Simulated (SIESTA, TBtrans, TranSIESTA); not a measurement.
## Au(111) with the stacking steps - + - + -: electron transport

Aim: how much does the transmission of Au(111) with the stacking steps - + - + - hang on the level of theory, and what does each level cost? The current runs along the third cell vector; the first and last atoms are layers of the leads.

Method: PBE, numerical atomic orbitals (DZP), PseudoDojo norm-conserving files converted to PSML; other levels are named step by step, in the first sound run; inputs show where later runs differ, in SIESTA 5.4.2, TranSIESTA 5.4.2 and TBtrans 5.4.2.

### 1. The starting structure

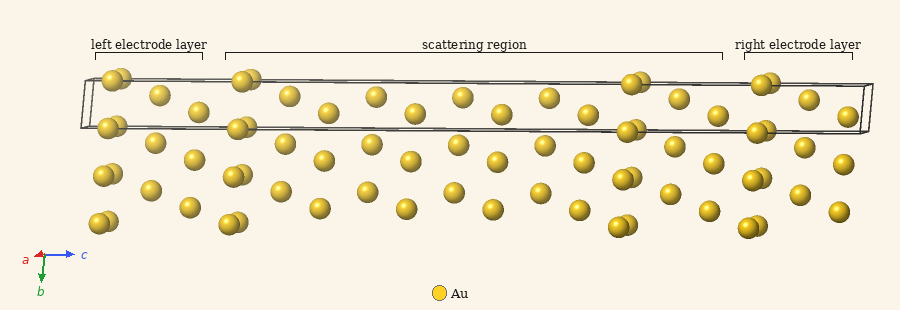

Start, viewed from the side, with the c axis across the page; gold yellow. 1×3×1 cells are drawn. Some periodic images of atoms are drawn too.

The cell holds 18 atoms: 18 Au. Its edges and angles: a = 2.949 Å, b = 2.949 Å, c = 43.336 Å, α = 90.0°, β = 90.0°, γ = 60.0°. Regions: left electrode layer, 3 atoms (3 Au); scattering region, 12 atoms (12 Au); right electrode layer, 3 atoms (3 Au). The structure's axis is c.

Structure file:

```cif
data_structure
_symmetry_space_group_name_H-M 'P 1'
_symmetry_Int_Tables_number 1
_cell_length_a 2.9486
_cell_length_b 2.9486
_cell_length_c 43.3359
_cell_angle_alpha 90.000
_cell_angle_beta 90.000
_cell_angle_gamma 60.000
_cell_volume 326.30
loop_
_atom_site_label
_atom_site_type_symbol
_atom_site_fract_x
_atom_site_fract_y
_atom_site_fract_z
_atom_site_occupancy
Au1 Au 0.00000 0.00000 0.02778 1
Au2 Au 0.33333 0.33333 0.08333 1
Au3 Au 0.66667 0.66667 0.13889 1
Au4 Au 0.00000 0.00000 0.19444 1
Au5 Au 0.33333 0.33333 0.25000 1
Au6 Au 0.66667 0.66667 0.30556 1
Au7 Au 0.33333 0.33333 0.36111 1
Au8 Au 0.66667 0.66667 0.41667 1
Au9 Au 0.33333 0.33333 0.47222 1
Au10 Au 0.66667 0.66667 0.52778 1
Au11 Au 0.33333 0.33333 0.58333 1
Au12 Au 0.66667 0.66667 0.63889 1
Au13 Au 0.00000 0.00000 0.69444 1
Au14 Au 0.33333 0.33333 0.75000 1
Au15 Au 0.66667 0.66667 0.80556 1
Au16 Au 0.00000 0.00000 0.86111 1
Au17 Au 0.33333 0.33333 0.91667 1
Au18 Au 0.66667 0.66667 0.97222 1
```

### 2. One principal layer of the lead

First the electrode alone: a periodic run of one principal layer, saved for the self-energies. Its Fermi level is the reference for all that follows.

File ELEC.fdf:

```
SystemLabel ELEC
NumberOfAtoms 3
NumberOfSpecies 1
%block ChemicalSpeciesLabel
  1 79 Au
%endblock ChemicalSpeciesLabel
LatticeConstant 1.0 Ang
%block LatticeVectors
  2.948635 0.000000 0.000000
  1.474318 2.553593 0.000000
  0.000000 0.000000 7.222652
%endblock LatticeVectors
AtomicCoordinatesFormat Ang
%block AtomicCoordinatesAndAtomicSpecies
  0.000000 0.000000 1.203775 1
  1.474318 0.851198 3.611326 1
  2.948635 1.702395 6.018877 1
%endblock AtomicCoordinatesAndAtomicSpecies
XC.Functional GGA
XC.Authors PBE
PAO.BasisSize DZP
PAO.EnergyShift 0.01 Ry
PAO.SplitNorm 0.15
Mesh.Cutoff 300 Ry
ElectronicTemperature 300 K
Spin non-polarized
MaxSCFIterations 200
SCF.MustConverge true
SCF.DM.Tolerance 0.0001
SCF.H.Tolerance 0.001 eV
SCF.Mixer.Method Pulay
SCF.Mixer.Weight 0.05
SCF.Mixer.History 10
WriteMullikenPop 1
%block kgrid.MonkhorstPack
  10 0 0 0.0
  0 10 0 0.0
  0 0 14 0.0
%endblock kgrid.MonkhorstPack
Diag.ParallelOverK true
TS.HS.Save true
TS.DE.Save true
```

Launch:

```
$ OMP_NUM_THREADS=1 mpirun -n 4 siesta ELEC.fdf > dzp.lead.out
```

Log:

```text
[set-up: chosen lines alone; mixer, timer, moment and ruler lines and repeats of a warning are left out throughout]
                           *  WELCOME TO SIESTA  *
reinit: Reading from file ELEC.fdf
reinit: System Label: ELEC
Semicore shell(s) with  8 electrons included in the valence for Au
%block PAO.Basis                 # Define Basis set
# WARNING: This information might be incomplete!
Au                    5                    # Species label, number of l-shells
 n=5   0   1                         # n, l, Nzeta
   2.437
   1.000
 n=6   0   2                         # n, l, Nzeta
   6.130      4.444
   1.000      1.000
 n=5   1   1                         # n, l, Nzeta
   2.867
   1.000
 n=6   1   1                         # n, l, Nzeta
   6.130
   1.000
 n=5   2   2                         # n, l, Nzeta
   4.668      3.122
   1.000      1.000
%endblock PAO.Basis
siesta: System type = bulk
initatomlists: Number of atoms, orbitals, and projectors:      3    57    75
redata: Spin configuration                          = none
redata: Mesh Cutoff                                 =   300.0000 Ry
redata: Max. number of SCF Iter                     =      200
Total number of electrons:    57.000000
siesta: k-grid: Number of k-points = 760
Attempting to read DM from file... Failed...
InitMesh: MESH = 30 x 30 x 80 = 72000
InitMesh: Mesh cutoff (required, used) =   300.000   339.069 Ry
[...]
iscf     Eharris(eV)        E_KS(eV)     FreeEng(eV)     dDmax    Ef(eV) dHmax(eV)
   scf:    1   -12069.544115   -12084.332703   -12084.337711  1.795386  0.643170 12.004225
   scf:    2   -12088.711014   -12086.561812   -12086.566583  0.102107  0.366677 10.622071
   scf:    3   -12097.850610   -12094.424525   -12094.426389  0.656159 -1.478472  0.139268
   scf:    4   -12094.395032   -12094.412785   -12094.414698  0.021450 -1.556364  0.293186
   scf:    5   -12094.431413   -12094.425797   -12094.427629  0.021847 -1.604208  0.020069
   scf:    6   -12094.425604   -12094.425710   -12094.427544  0.001255 -1.597349  0.022590
   scf:    7   -12094.425961   -12094.425860   -12094.427696  0.001782 -1.590698  0.007348
mix: Pulay -- inversion failed, > SVD [rank/size] 3 / 6
   scf:    8   -12094.425867   -12094.425864   -12094.427700  0.000396 -1.591829  0.000375
   scf:    9   -12094.425864   -12094.425864   -12094.427700  0.000023 -1.591833  0.000225
SCF Convergence by DM+H criterion
max |DM_out - DM_in|         :     0.0000228935
max |H_out - H_in|      (eV) :     0.0002246150
SCF cycle converged after 9 iterations
[...]
siesta: E_KS(eV) =           -12094.4259
[...]
Max    0.007491    constrained
[...]
siesta: Final energy (eV):
siesta:  Band Struct. =   -1877.687338
siesta:       Kinetic =    3465.732818
siesta:       Hartree =    2219.929076
siesta:         Edftu =       0.000000
siesta:       Eso     =       0.000000
siesta:    Ext. field =       0.000000
siesta:         Exch. =   -2001.146018
siesta:         Corr. =    -123.742737
siesta:     Bulk bias =       0.000000
siesta:   Exch.-corr. =   -2124.888755
siesta:  Ion-electron =   -8258.581048
siesta:       Ion-ion =   -7396.617955
siesta:       Ekinion =       0.000000
siesta: D3 dispersion =       0.000000
siesta:         Total =  -12094.425864
siesta:         Fermi =      -1.591833
[...]
WARNING: BASIS_ENTHALPY and BASIS_HARRIS_ENTHALPY files are deprecated. They will be removed in future releases.
[...]
Mulliken Atomic Populations:
Atom #   charge [q] valence [e]  Species
     1    -0.000013   19.000013  Au
     2     0.000027   18.999973  Au
     3    -0.000013   19.000013  Au
--------------------
 Total    -0.000000
[...]
Job completed
Job completed
```

The job ended after 7.2 s (4 MPI ranks of Arm Neoverse V1, shared host; peak memory 0.63 GiB).

This step gave:

```
free energy                                    : -12094.4277 eV
Fermi energy                                   : -1.592 eV
orbitals                                       : 57
largest coupling past the next principal layer : 0 eV
```

SIESTA lists orbital radii in bohr. The longest on the lead's atoms, 6.13 bohr, is 3.24 Å, so two such orbitals overlap up to 6.49 Å; the nearest atoms of layers two apart are 9.78 Å apart. The projectors of the pseudopotentials let the Hamiltonian reach a little farther than the overlap.

A principal layer may touch only the next one. The stored Hamiltonian has no element past the next layer.

### 3. The junction at zero bias, case PBE, DZP

This step: PBE, numerical atomic orbitals (DZP), PseudoDojo norm-conserving files converted to PSML; open system by non-equilibrium Green functions (TranSIESTA 5.4.2).

The scattering region is made self-consistent with the leads attached; the density comes from a contour in the complex plane, and the charge is free to flow in or out.

File DEV.fdf:

```
SystemLabel DEV
NumberOfAtoms 18
NumberOfSpecies 1
%block ChemicalSpeciesLabel
  1 79 Au
%endblock ChemicalSpeciesLabel
LatticeConstant 1.0 Ang
%block LatticeVectors
  2.948635 0.000000 0.000000
  1.474318 2.553593 0.000000
  0.000000 0.000000 43.335911
%endblock LatticeVectors
AtomicCoordinatesFormat Ang
%block AtomicCoordinatesAndAtomicSpecies
  0.000000 0.000000 1.203775 1
  1.474318 0.851198 3.611326 1
  2.948635 1.702395 6.018877 1
  0.000000 0.000000 8.426427 1
  1.474318 0.851198 10.833978 1
  2.948635 1.702395 13.241528 1
  1.474318 0.851198 15.649079 1
  2.948635 1.702395 18.056630 1
  1.474318 0.851198 20.464180 1
  2.948635 1.702395 22.871731 1
  1.474318 0.851198 25.279282 1
  2.948635 1.702395 27.686832 1
  0.000000 0.000000 30.094383 1
  1.474318 0.851198 32.501933 1
  2.948635 1.702395 34.909484 1
  0.000000 0.000000 37.317035 1
  1.474318 0.851198 39.724585 1
  2.948635 1.702395 42.132136 1
%endblock AtomicCoordinatesAndAtomicSpecies
XC.Functional GGA
XC.Authors PBE
PAO.BasisSize DZP
PAO.EnergyShift 0.01 Ry
PAO.SplitNorm 0.15
Mesh.Cutoff 300 Ry
ElectronicTemperature 300 K
Spin non-polarized
MaxSCFIterations 200
SCF.MustConverge true
SCF.DM.Tolerance 0.002
SCF.H.Tolerance 0.03 eV
TS.SCF.DM.Tolerance 0.0001
TS.SCF.H.Tolerance 2.205e-04 Ry
SCF.Mixer.Method Pulay
SCF.Mixer.Weight 0.05
SCF.Mixer.History 10
WriteMullikenPop 1
%block kgrid.MonkhorstPack
  10 0 0 0.0
  0 10 0 0.0
  0 0 2 0.0
%endblock kgrid.MonkhorstPack
%block TS.Elecs
  Left
  Right
%endblock TS.Elecs
%block TS.Elec.Left
  HS ELEC.TSHS
  DM-init bulk
  chemical-potential Left
  semi-inf-direction -A3
  electrode-position 1
  bulk true
  Eta 0.0001 eV
  Out-of-core true
  tbt.Out-of-core false
%endblock TS.Elec.Left
%block TS.Elec.Right
  HS ELEC.TSHS
  DM-init bulk
  chemical-potential Right
  semi-inf-direction +A3
  electrode-position end -1
  bulk true
  Eta 0.0001 eV
  Out-of-core true
  tbt.Out-of-core false
%endblock TS.Elec.Right
%block TS.ChemPots
  Left
  Right
%endblock TS.ChemPots
%block TS.ChemPot.Left
  mu V/2
  contour.eq
    begin
      C-Left
      T-Left
    end
%endblock TS.ChemPot.Left
%block TS.Contour.C-Left
  part circle
  from -130.0 eV + V/2 to -10 kT + V/2
  points 40
  method g-legendre
%endblock TS.Contour.C-Left
%block TS.Contour.T-Left
  part tail
  from prev to inf
  points 10
  method g-fermi
%endblock TS.Contour.T-Left
%block TS.ChemPot.Right
  mu -V/2
  contour.eq
    begin
      C-Right
      T-Right
    end
%endblock TS.ChemPot.Right
%block TS.Contour.C-Right
  part circle
  from -130.0 eV - V/2 to -10 kT - V/2
  points 40
  method g-legendre
%endblock TS.Contour.C-Right
%block TS.Contour.T-Right
  part tail
  from prev to inf
  points 10
  method g-fermi
%endblock TS.Contour.T-Right
TS.Elecs.Neglect.Principal true
TS.Contours.Eq.Pole 2.5 eV
%block TS.Contours.nEq
  neq
%endblock TS.Contours.nEq
%block TS.Contour.nEq.neq
  part line
  from -|V|/2 - 5 kT to |V|/2 + 5 kT
  delta 0.02 eV
  method mid-rule
%endblock TS.Contour.nEq.neq
Diag.ParallelOverK true
SaveElectrostaticPotential true
DM.UseSaveDM true
SolutionMethod transiesta
TS.Voltage 0 eV
TS.SCF.dQ.Converge false
TS.Contours.nEq.Eta 0.005 eV
```

Launch:

```
$ OMP_NUM_THREADS=1 mpirun -n 4 siesta DEV.fdf > dzp.scf0.out
```

Log:

```text
[set-up: chosen lines alone; mixer, timer, moment and ruler lines and repeats of a warning are left out throughout]
                           *  WELCOME TO SIESTA  *
reinit: Reading from file DEV.fdf
reinit: System Label: DEV
Semicore shell(s) with  8 electrons included in the valence for Au
# WARNING: This information might be incomplete!
siesta: System type = bulk
initatomlists: Number of atoms, orbitals, and projectors:     18   342   450
redata: Spin configuration                          = none
redata: Mesh Cutoff                                 =   300.0000 Ry
redata: Max. number of SCF Iter                     =      200
Total number of electrons:   342.000000
siesta: k-grid: Number of k-points = 116
Electrode: Left has very few k-points in the semi-infinite direction, at least 20 is recommended.
ts: Voltage                                         =    0.0000 Volts
ts: Electronic temperature                          =  300.000000 K
ts: Solution method                                 =    BTD
ts:           >> Electrodes <<
ts: >> Left
ts:   Semi-infinite direction for electrode         = negative wrt. E3
ts:   Chemical shift                                =    0.000000 eV
ts:   Electronic temperature                        =  300.000000 K
ts:   Bulk H, S in electrode region                 =    T
ts: >> Right
ts:   Semi-infinite direction for electrode         = positive wrt. E3
ts:   Chemical shift                                =    0.000000 eV
ts:   Electronic temperature                        =  300.000000 K
ts:   Bulk H, S in electrode region                 =    T
ts:            >> Residual contour <<
ts:    Number of poles                              =   16
ts:          >> Equilibrium contour <<
 Left principal cell is perfect!
 Right principal cell is perfect!
Attempting to read DM, EDM from TSDE file... Failed...
Attempting to read DM from file... Failed...
transiesta: Initialization run using siesta
InitMesh: MESH = 30 x 30 x 480 = 432000
InitMesh: Mesh cutoff (required, used) =   300.000   339.069 Ry
[...]
iscf     Eharris(eV)        E_KS(eV)     FreeEng(eV)     dDmax    Ef(eV) dHmax(eV)
   scf:    1   -72410.959225   -72503.883408   -72503.912448  1.832584  0.624293 23.833376
   scf:    2   -72021.406707   -72360.172908   -72360.179355  0.255283  0.811139262.532475
   scf:    3   -72536.154686   -72460.045690   -72460.060539  0.083574  0.469779165.996525
   scf:    4   -72471.142098   -72519.747979   -72519.768253  0.192765 -0.074874 45.583282
   scf:    5   -72056.724921   -72367.409327   -72367.422354  0.802989 -3.418071280.039286
   scf:    6   -72587.596165   -72492.706726   -72492.718740  0.193888 -3.054170170.938259
   scf:    7   -72499.123929   -72495.933597   -72495.945725  0.005922 -3.042860167.190667
   scf:    8   -72488.192810   -72492.088646   -72492.100637  0.006540 -3.059080171.725414
   scf:    9   -72539.884989   -72517.283695   -72517.297078  0.044098 -2.972188139.566703
   scf:   10   -72568.713870   -72546.174015   -72546.188363  0.059822 -2.919206 89.753023
   scf:   11   -72556.961066   -72551.817505   -72551.830911  0.018565 -2.923548 76.190389
   scf:   12   -72569.510510   -72562.250673   -72562.263116  0.045119 -2.852336 40.432252
   scf:   13   -72567.103818   -72566.393049   -72566.406669  0.054311 -2.716730  3.859764
   scf:   14   -72563.666149   -72565.588823   -72565.604060  0.029659 -2.661812 18.410162
   scf:   15   -72566.426385   -72566.171927   -72566.186739  0.019837 -2.723327  7.067666
   scf:   16   -72547.153249   -72559.271048   -72559.287298  0.068270 -2.577649 53.631301
   scf:   17   -72562.707866   -72561.056659   -72561.072974  0.020385 -2.596599 46.905003
   scf:   18   -72564.333939   -72562.777035   -72562.793267  0.015206 -2.618017 38.840330
   scf:   19   -72566.374438   -72564.829178   -72564.844310  0.036208 -2.638593 26.108121
   scf:   20   -72567.022482   -72566.301716   -72566.315793  0.030100 -2.732121  8.585571
   scf:   21   -72566.498426   -72566.468792   -72566.482383  0.013576 -2.775302  1.522754
   scf:   22   -72566.410312   -72566.460845   -72566.474393  0.007819 -2.814153  2.782500
   scf:   23   -72566.482576   -72566.473429   -72566.487090  0.005651 -2.817918  1.766369
   scf:   24   -72566.482282   -72566.478696   -72566.492440  0.002983 -2.824412  1.021906
[... further lines left out ...]
ts-q:   227.612    56.579     0.429    56.579     0.431  0.518E-01
[...]
iscf     Eharris(eV)        E_KS(eV)     FreeEng(eV)     dDmax    Ef(eV) dHmax(eV)
ts-scf:    1   -79896.740216   -79896.422158   -79896.422158  0.009107 -2.851667  0.841836
ts-q:   227.526    56.579     0.421    56.579     0.414 -0.595E-01
ts-scf:    2   -79895.115314   -79895.895940   -79895.895940  0.023888 -2.851667  2.752879
ts-q:   227.550    56.579     0.418    56.579     0.424 -0.286E-01
ts-scf:    3   -79896.131224   -79896.042494   -79896.042494  0.014623 -2.851667  2.094105
ts-q:   227.580    56.579     0.424    56.579     0.424  0.699E-02
ts-scf:    4   -79896.371278   -79896.198257   -79896.198257  0.008910 -2.851667  0.161166
ts-q:   227.577    56.579     0.424    56.579     0.424  0.361E-02
ts-scf:    5   -79896.181762   -79896.192337   -79896.192337  0.000541 -2.851667  0.165370
ts-q:   227.578    56.579     0.423    56.579     0.423  0.396E-02
ts-scf:    6   -79896.177000   -79896.184511   -79896.184511  0.000656 -2.851667  0.043579
ts-q:   227.578    56.579     0.423    56.579     0.423  0.316E-02
ts-scf:    7   -79896.168384   -79896.176955   -79896.176955  0.000258 -2.851667  0.019622
ts-q:   227.578    56.579     0.423    56.579     0.423  0.263E-02
ts-scf:    8   -79896.158277   -79896.167956   -79896.167956  0.000252 -2.851667  0.013645
ts-q:   227.578    56.579     0.423    56.579     0.423  0.245E-02
ts-scf:    9   -79896.156551   -79896.162368   -79896.162368  0.000196 -2.851667  0.010341
ts-q:   227.578    56.579     0.423    56.579     0.422  0.221E-02
ts-scf:   10   -79896.156325   -79896.159497   -79896.159497  0.000191 -2.851667  0.006105
ts-q:   227.578    56.579     0.423    56.579     0.422  0.244E-02
ts-scf:   11   -79896.160995   -79896.160103   -79896.160103  0.000073 -2.851667  0.004766
ts-q:   227.578    56.579     0.423    56.579     0.422  0.234E-02
ts-scf:   12   -79896.159284   -79896.159754   -79896.159754  0.000080 -2.851667  0.002421
SCF Convergence by DM+H criterion
max |DM_out - DM_in|         :     0.0000803000
max |H_out - H_in|      (eV) :     0.0024210219
     Q(TS) - Q(dev)          :     0.0023410827
SCF cycle converged after 12 iterations
[...]
siesta: E_KS(eV) =           -72566.5310
[...]
Max    0.049536    constrained
[...]
Max    0.049536    constrained
[...]
transiesta: Charge distribution, target =    342.00000
Total charge                  [Q]  :    342.00234
Device                        [D]  :    227.57794
Left                          [E1] :    56.57919
Left                 / device [C1] :     0.42273
Right                         [E2] :    56.57919
Right                / device [C2] :     0.42249
Other                         [O]  :      0.42081
Excess charge                [dQ]  :  2.34108E-03
[...]
siesta: Final energy (eV):
siesta:  Band Struct. =  -11696.749315
siesta:       Kinetic =   20795.104788
siesta:       Hartree =   12889.678340
siesta:         Edftu =       0.000000
siesta:       Eso     =       0.000000
siesta:    Ext. field =       0.000000
siesta:         Exch. =  -12007.067008
siesta:         Corr. =    -742.451717
siesta:     Bulk bias =       0.000000
siesta:   Exch.-corr. =  -12749.518725
siesta:  Ion-electron =  -49122.766395
siesta:       Ion-ion =  -44379.028993
siesta:       Ekinion =       0.000000
siesta: D3 dispersion =       0.000000
siesta:         Total =  -72566.530986
ts:         E-dN  =       0.000000
ts:     Band Stru =   -7795.976669
ts:       Kinetic =   13870.075189
ts:      Ion-elec =  -49527.365564
ts:         Total =  -79896.159754
siesta:         Fermi =      -2.851667
siesta: Atomic forces (eV/Ang):
siesta:      1   -0.000000    0.000000    0.008075
siesta:      2   -0.000002   -0.000001    0.015356
siesta:      3    0.000001    0.000001    0.012199
siesta:      4   -0.000000   -0.000000   -0.010645
siesta:      5   -0.000002   -0.000001   -0.036746
siesta:      6   -0.000003   -0.000001   -0.049536
siesta:      7    0.000004    0.000002    0.011816
siesta:      8   -0.000003   -0.000001    0.004187
siesta:      9    0.000003    0.000002   -0.012154
siesta:     10   -0.000004   -0.000002    0.004064
siesta:     11    0.000003    0.000001    0.041107
siesta:     12    0.000001    0.000001    0.028613
siesta:     13   -0.000000    0.000000    0.006240
siesta:     14   -0.000002   -0.000001   -0.003314
siesta:     15    0.000001    0.000001    0.025282
siesta:     16   -0.000000   -0.000000   -0.021061
siesta:     17   -0.000002   -0.000001   -0.015400
siesta:     18    0.000001    0.000001   -0.008073
siesta: ----------------------------------------
siesta:    Tot   -0.000003   -0.000001    0.000011
[...]
WARNING: BASIS_ENTHALPY and BASIS_HARRIS_ENTHALPY files are deprecated. They will be removed in future releases.
[...]
Mulliken Atomic Populations:
Atom #   charge [q] valence [e]  Species
     1    -0.000013   19.000013  Au
     2     0.000003   18.999997  Au
     3    -0.000946   19.000946  Au
     4     0.000280   18.999720  Au
     5     0.006248   18.993752  Au
     6    -0.006348   19.006348  Au
     7    -0.000122   19.000122  Au
     8    -0.000127   19.000127  Au
     9    -0.000194   19.000194  Au
    10    -0.000138   19.000138  Au
    11    -0.006246   19.006246  Au
    12     0.006197   18.993803  Au
    13    -0.000290   19.000290  Au
    14    -0.000179   19.000179  Au
    15     0.000372   18.999628  Au
    16    -0.000830   19.000830  Au
    17     0.000005   18.999995  Au
    18    -0.000013   19.000013  Au
--------------------
 Total    -0.002341
[...]
Job completed
Job completed
```

Elapsed: 3.5 min, on 4 MPI ranks; peak memory 0.88 GiB.

This step gave:

```yaml
orbitals: 342
excess_charge_of_the_open_region: 0.00234 e
```

The open region is not held to a fixed charge; it ends 0.0023 electron over neutrality, which is small.

(Part 1 of 4 ends here.)

[Logs are printed without paths, hosts, clocks, repeated set-up lines and the standing remarks that a program may print on its own settings, such as how far it seeks lower states.]

[Hosts, paths, dates, database ids (printed as entryN), source tags and the programs' standing remarks are cut or masked in the printed files.]

[The hand estimate by Mott's formula is printed only where it lies within 25 % of the full integral.]
